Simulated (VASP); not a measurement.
# Ba: surface energy and work function by face

How do surface energy, work function and relaxation of Ba depend on the face?

Main program and level: VASP 6.6.1; PBE; plane waves and PAW (Ba_sv).

### Step 1. The starting structure

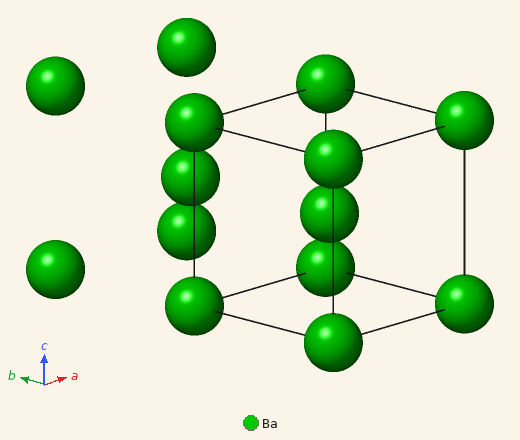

The cell as given, from a free direction (barium green). 1×2×1 cells are drawn. This picture shows the conventional cell, with its axes. Some periodic images of atoms are drawn too.

Coordinates:

```xyz
1
Lattice="-2.5100 2.5100 2.5100 2.5100 -2.5100 2.5100 2.5100 2.5100 -2.5100" Properties=species:S:1:pos:R:3 pbc="T T T"
Ba    0.0000    0.0000    0.0000
```

### Step 2. The bulk reference, job relaxation, k-mesh 11×11×11

The bulk crystal is relaxed first, so that the slabs are cut at this functional's lattice.

Contents of INCAR:

```
SYSTEM = Ba
PREC = Accurate
ENCUT = 420
EDIFF = 1E-06
NELM = 120
ISMEAR = 1
SIGMA = 0.15
LREAL = .FALSE.
ALGO = Normal
GGA = PE
NBANDS = 11
LORBIT = 11
LWAVE = .FALSE.
LCHARG = .FALSE.
KPAR = 4
LASPH = .TRUE.
IBRION = 2
NSW = 30
ISIF = 3
EDIFFG = -0.01
POTIM = 0.4
```

Contents of POSCAR:

```
Ba
1.0
   -2.5100000000      2.5100000000      2.5100000000
    2.5100000000     -2.5100000000      2.5100000000
    2.5100000000      2.5100000000     -2.5100000000
Ba
1
Direct
    0.0000000000      0.0000000000      0.0000000000
```

Contents of KPOINTS:

```
Automatic mesh
0
Gamma
11 11 11
0 0 0
```

Potentials, in the order of the species: Ba_sv (PBE family, release 64).

Command:

```bash
$ mpirun -np 4 vasp_std
```

The program printed:

```text
[banner, memory and clock lines left out]
running    4 mpi-ranks, on    1 nodes
 distrk:  each k-point on    1 cores,    4 groups
 distr:  one band on    1 cores,    1 groups

 POSCAR found type information on POSCAR Ba
 POSCAR found :  1 types and       1 ions
 LDA part: xc-table for (Slater+PW92), standard interpolation
 POSCAR, INCAR and KPOINTS ok, starting setup
 FFT: planning ... GRIDC
 FFT: planning ... GRID_SOFT
 FFT: planning ... GRID
 WAVECAR not read
 entering main loop
       N       E                     dE             d eps       ncg     rms          rms(c)
DAV:   1     0.483689524611E+02    0.48369E+02   -0.38089E+03  1232   0.631E+02
DAV:   2     0.283917891873E+00   -0.48085E+02   -0.46871E+02  1502   0.129E+02
DAV:   3    -0.184723896901E+01   -0.21312E+01   -0.21184E+01  1560   0.275E+01
DAV:   4    -0.190620029869E+01   -0.58961E-01   -0.58881E-01  1592   0.439E+00
DAV:   5    -0.190841936207E+01   -0.22191E-02   -0.22190E-02  1640   0.667E-01    0.162E+00
DAV:   6    -0.190814890819E+01    0.27045E-03   -0.33160E-03  1528   0.521E-01    0.960E-01
DAV:   7    -0.190859746046E+01   -0.44855E-03   -0.61587E-03  1409   0.790E-01    0.413E-02
DAV:   8    -0.190877651378E+01   -0.17905E-03   -0.33917E-04  1916   0.101E-01    0.311E-02
DAV:   9    -0.190878624407E+01   -0.97303E-05   -0.65904E-06  1518   0.224E-02    0.628E-03
DAV:  10    -0.190878778919E+01   -0.15451E-05   -0.42582E-06  1484   0.128E-02    0.178E-03
DAV:  11    -0.190878779318E+01   -0.39847E-08   -0.54334E-07   826   0.638E-03
   1 F= -.19087878E+01 E0= -.19097408E+01  d E =-.190879E+01
 curvature:   0.00 expect dE= 0.000E+00 dE for cont linesearch  0.000E+00
 trial: gam= 0.00000 g(F)=  0.661E-63 g(S)=  0.290E-04 ort = 0.000E+00 (trialstep = 0.100E+01)
 search vector abs. value=  0.290E-04
 bond charge predicted
       N       E                     dE             d eps       ncg     rms          rms(c)
DAV:   1    -0.190899837865E+01   -0.21059E-03   -0.55201E-03  1397   0.513E-01    0.597E-02
DAV:   2    -0.190885854647E+01    0.13983E-03   -0.30371E-04  1379   0.139E-01    0.294E-02
DAV:   3    -0.190881226926E+01    0.46277E-04   -0.26065E-04  1711   0.954E-02    0.967E-03
DAV:   4    -0.190881209811E+01    0.17115E-06   -0.40507E-06  1341   0.150E-02
   2 F= -.19088121E+01 E0= -.19097572E+01  d E =-.243049E-04
 trial-energy change:   -0.000024  1 .order   -0.000022   -0.000029   -0.000016
 step:   2.1550(harm=  2.1550)  dis= 0.00000  next Energy=    -1.908819 (dE=-0.312E-04)
 reached required accuracy - stopping structural energy minimisation
```

Wall time 6.6 s (4 MPI ranks of AMD EPYC 9R45, shared host); peak memory 0.62 GiB; 22 s of CPU time.

Lines that name or quote the potential files are left out of all logs, and their timing lines are given in words.

From OUTCAR (step 2):

```text
ion  position               nearest neighbor table
   1  0.000  0.000  0.000-

  LATTYP: Found a body centered cubic cell.
 ALAT       =     5.0200000000

 Subroutine GETGRP returns: Found 48 space group operations
 (whereof 48 operations were pure point group operations)

The static configuration has the point symmetry O_h .

 Found     56 irreducible k-points:

   k-points           NKPTS =     56   k-points in BZ     NKDIM =     56   number of bands    NBANDS=     11

   dimension x,y,z NGX =    30 NGY =   30 NGZ =   30
   dimension x,y,z NGXF=    60 NGYF=   60 NGZF=   60

   ENCUT  =  420.0 eV  30.87 Ry    5.56 a.u.   7.26  7.26  7.26*2*pi/ulx,y,z

   NELECT =      10.0000    total number of electrons

 k-points in reciprocal lattice and weights: Automatic mesh
   0.00000000  0.00000000  0.00000000       0.001
   0.09090909  0.00000000  0.00000000       0.009
   0.18181818  0.00000000  0.00000000       0.009
   0.27272727  0.00000000  0.00000000       0.009
   0.36363636  0.00000000  0.00000000       0.009
   0.45454545  0.00000000  0.00000000       0.009
   0.09090909  0.09090909  0.00000000       0.018
   0.18181818  0.09090909  0.00000000       0.036
   0.27272727  0.09090909 -0.00000000       0.036
[...]
-0.45454545 -0.45454545  0.36363636       0.006
  -0.45454545  0.45454545  0.45454545       0.005

 average (electrostatic) potential at core
       1 -39.4589

 E-fermi :   1.6039

 k-point     1 :       0.0000    0.0000    0.0000
  band No.  band energies     occupation
      1     -27.2687      2.00000
      2     -12.2205      2.00000
      3     -12.2205      2.00000
      4     -12.2205      2.00000
      5      -1.1217      2.00000
      6       3.4503     -0.00000
      7       3.4503     -0.00000
      8       3.4503     -0.00000
      9       4.8443      0.00000
     10       4.8443      0.00000
    ...

 k-point     2 :       0.0909    0.0000    0.0000
  band No.  band energies     occupation
      1     -27.2654      2.00000
      2     -12.2589      2.00000
      3     -12.2323      2.00000
      4     -12.2207      2.00000
      5      -0.9683      2.00000
      6       3.3252     -0.00000
      7       3.3804     -0.00000
      8       3.6068     -0.00000
      9       4.6500      0.00000
     10       4.8349      0.00000
    ...

 k-point     3 :       0.1818    0.0000    0.0000
  band No.  band energies     occupation
      1     -27.2564      2.00000
      2     -12.3595      2.00000
      3     -12.2638      2.00000
      4     -12.2213      2.00000
      5      -0.5443      2.00000
      6       3.0333     -0.00000
      7       3.0804     -0.00000
      8       4.0667     -0.00000
      9       4.5126     -0.00000
     10       4.8442      0.00000
    ...

  Total        0.0084809      0.0084809      0.0084809      0.0000000      0.0000000     -0.0000000
  in kB        0.2144256      0.2144256      0.2144256      0.0000000      0.0000000     -0.0000000
  external PRESSURE =       0.2144256 kB  Pullay stress =       0.0000000 kB

  energy-cutoff  :      420.00
  volume of cell :       63.37
      direct lattice vectors                 reciprocal lattice vectors
    -2.511532883  2.511532883  2.511532883     0.000000000  0.199081606  0.199081606
     2.511532883 -2.511532883  2.511532883     0.199081606  0.000000000  0.199081606
     2.511532883  2.511532883 -2.511532883     0.199081606  0.199081606  0.000000000

 POSITION                                       TOTAL-FORCE (eV/Angst)
 -----------------------------------------------------------------------------------
      2.51153     -2.51153      2.51153        -0.000000      0.000000     -0.000000
 -----------------------------------------------------------------------------------
    total drift:                                0.000000     -0.000000      0.000000

  FREE ENERGIE OF THE ION-ELECTRON SYSTEM (eV)
  ---------------------------------------------------
  free  energy   TOTEN  =        -1.9088120981 eV

  energy  without entropy=       -1.9116473049  energy(sigma->0) =       -1.90975717

 reached required accuracy - stopping structural energy minimisation

 total charge
# of ion       s       p       d       tot
------------------------------------------
    1        2.069   5.551   0.272   7.891

[... 3 further parts left out ...]
```

The k-mesh is coarse for a metal. Harder data sets than Ba_sv exist (the GW ones), and pressures, volumes and forces can shift noticeably with them. The run keeps the 48 symmetry operations of its start, so it cannot find a distortion of lower symmetry.

Little changed from the start: no atom moved by 0.005 Å and no cell edge by 0.1 %.

Numbers from this step:

- electronic cycles: 15
- electrons: 10
- free energy (TOTEN): -1.909 eV
- energy at zero smearing: -1.910 eV
- Fermi energy: 1.604 eV
- metallic: yes

The run ended after 2 ionic steps, 0.000 eV below its first step, once forces and stress met EDIFFG = -0.01.

Energy at zero smearing: -1.90976 eV.

### Step 3. The bulk reference, job self-consistent run, k-mesh 13×13×13

Contents of INCAR:

```
SYSTEM = Ba
PREC = Normal
ENCUT = 320
EDIFF = 1E-06
NELM = 120
ISMEAR = 1
SIGMA = 0.15
LREAL = .FALSE.
ALGO = Fast
GGA = PE
NBANDS = 11
LORBIT = 11
LWAVE = .FALSE.
LCHARG = .FALSE.
KPAR = 4
LASPH = .TRUE.
```

Contents of POSCAR:

```
Ba
1.0
   -2.5115328833      2.5115328833      2.5115328833
    2.5115328833     -2.5115328833      2.5115328833
    2.5115328833      2.5115328833     -2.5115328833
Ba
1
Direct
    0.0000000000      0.0000000000      0.0000000000
```

Contents of KPOINTS:

```
Automatic mesh
0
Gamma
13 13 13
0 0 0
```

Command:

```bash
$ mpirun -np 4 vasp_std
```

The program printed:

```text
[... set-up lines as in an earlier step ...]
 entering main loop
       N       E                     dE             d eps       ncg     rms          rms(c)
DAV:   1     0.421336806582E+02    0.42134E+02   -0.33041E+03  1867   0.507E+02
DAV:   2    -0.876672087592E-01   -0.42221E+02   -0.41330E+02  2221   0.118E+02
DAV:   3    -0.185604874166E+01   -0.17684E+01   -0.17588E+01  2354   0.244E+01
DAV:   4    -0.190567120658E+01   -0.49622E-01   -0.49538E-01  2377   0.402E+00
DAV:   5    -0.190732696523E+01   -0.16558E-02   -0.16555E-02  2465   0.576E-01    0.162E+00
RMM:   6    -0.190715970642E+01    0.16726E-03   -0.26091E-03  1951   0.494E-01    0.975E-01
RMM:   7    -0.190770148360E+01   -0.54178E-03   -0.63634E-03  2076   0.799E-01    0.407E-02
RMM:   8    -0.190795600686E+01   -0.25452E-03   -0.11319E-03  2519   0.174E-01    0.228E-02
RMM:   9    -0.190798001255E+01   -0.24006E-04   -0.15453E-04  2664   0.490E-02    0.131E-02
RMM:  10    -0.190798572100E+01   -0.57084E-05   -0.29376E-05  2629   0.332E-02    0.372E-03
WARNING in EDDRMM: call to ZHEGV failed, returncode =   6  3      9
RMM:  11    -0.190798636653E+01   -0.64553E-06   -0.64876E-06  2377   0.105E-02
   1 F= -.19079864E+01 E0= -.19079290E+01  d E =-.172120E-03
```

Elapsed: 3 s, on 4 MPI ranks; peak memory 0.46 GiB; 9.1 s of CPU time.

Parts of OUTCAR (step 3):

```text
  LATTYP: Found a body centered cubic cell.
 ALAT       =     5.0230657666

The static configuration has the point symmetry O_h .

 Found     84 irreducible k-points:

   k-points           NKPTS =     84   k-points in BZ     NKDIM =     84   number of bands    NBANDS=     11

   dimension x,y,z NGX =    20 NGY =   20 NGZ =   20
   dimension x,y,z NGXF=    40 NGYF=   40 NGZF=   40

   ENCUT  =  320.0 eV  23.52 Ry    4.85 a.u.   6.34  6.34  6.34*2*pi/ulx,y,z

   NELECT =      10.0000    total number of electrons

 E-fermi :   1.6127

 k-point     1 :       0.0000    0.0000    0.0000
  band No.  band energies     occupation
      1     -27.2684      2.00000
      2     -12.2205      2.00000
      3     -12.2205      2.00000
      4     -12.2205      2.00000
      5      -1.1213      2.00000
      6       3.4508     -0.00000
      7       3.4508     -0.00000
      8       3.4508     -0.00000
      9       4.8443      0.00000
     10       4.8443      0.00000
    ...

 k-point     2 :       0.0769    0.0000    0.0000
  band No.  band energies     occupation
      1     -27.2660      2.00000
      2     -12.2483      2.00000
      3     -12.2290      2.00000
      4     -12.2207      2.00000
      5      -1.0109      2.00000
      6       3.3594     -0.00000
      7       3.4036     -0.00000
      8       3.5629     -0.00000
      9       4.6928      0.00000
     10       4.8367      0.00000
    ...

  Total        0.0121126      0.0121126      0.0121126     -0.0000000      0.0000000     -0.0000000
  in kB        0.3062463      0.3062463      0.3062463     -0.0000000      0.0000000     -0.0000000
  external PRESSURE =       0.3062463 kB  Pullay stress =       0.0000000 kB

  energy-cutoff  :      320.00
  volume of cell :       63.37
      direct lattice vectors                 reciprocal lattice vectors
    -2.511532883  2.511532883  2.511532883     0.000000000  0.199081606  0.199081606
     2.511532883 -2.511532883  2.511532883     0.199081606  0.000000000  0.199081606
     2.511532883  2.511532883 -2.511532883     0.199081606  0.199081606  0.000000000

 POSITION                                       TOTAL-FORCE (eV/Angst)
 -----------------------------------------------------------------------------------
      0.00000      0.00000      0.00000        -0.000000      0.000000      0.000000
 -----------------------------------------------------------------------------------
    total drift:                                0.000000     -0.000000      0.000000

  FREE ENERGIE OF THE ION-ELECTRON SYSTEM (eV)
  ---------------------------------------------------
  free  energy   TOTEN  =        -1.9079863665 eV

  energy  without entropy=       -1.9078142463  energy(sigma->0) =       -1.90792899

 total charge
# of ion       s       p       d       tot
------------------------------------------
    1        2.068   5.550   0.272   7.891

[... 2 parts as in an earlier step ...]

[... 6 further parts left out ...]
```

This step gave:

| Item | Value |
| --- | --- |
| electronic cycles | 11 |
| free energy (TOTEN) | -1.908 eV |
| energy at zero smearing | -1.908 eV |
| Fermi energy | 1.613 eV |

Energy at zero smearing: -1.90793 eV.

The run ends at a pressure of 0.03 GPa.

(Continued in part 2 of 6.)

[Lines on the potential files, build, host, timing and source positions are cut from VASP's logs without a mark.]

[Logs are printed without paths, hosts, clocks, repeated set-up lines and the standing remarks that a program may print on its own settings, such as how far it seeks lower states.]

[Hosts, paths, dates, database ids (printed as entryN), source tags and the programs' standing remarks are cut or masked in the printed files.]

[Runs that stopped without an error message from VASP are left out.]

[In band tables of VASP the shares of atoms and orbitals are scaled to a sum of 1 inside the atoms' spheres.]
